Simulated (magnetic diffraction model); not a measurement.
# Neutron diffraction from magnetic MnAl₂H₈

A calculated neutron powder pattern of MnAl₂H₈ (space group P4̄n2, No. 118), a = 6.067 Å and c = 6.395 Å, at a wavelength of 2.52 Å. The crystal is hypothetical, and its magnetic structure is assumed: collinear order with propagation vector (0, 0, ½), moments of 1.84 μ_B on Mn along [1 1 0]; form factor of Mn²⁺. Intensities are relative to the strongest nuclear line (100).

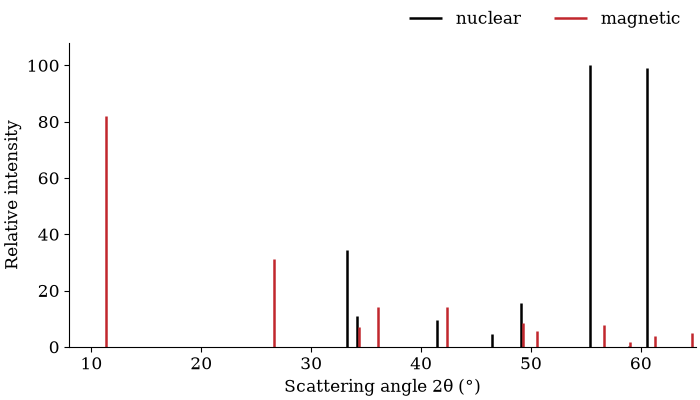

Order with this vector puts magnetic lines where the nuclei give none: the strongest in the plot, 0 0 ½, is at 11.3°, followed by 1 0 ½ at 26.6°. Past 42° no magnetic part reaches 18 % of the strongest one here. Two things weaken it with growing angle: the geometric (Lorentz) factor of a powder pattern, and the form factor of the magnetic electrons.
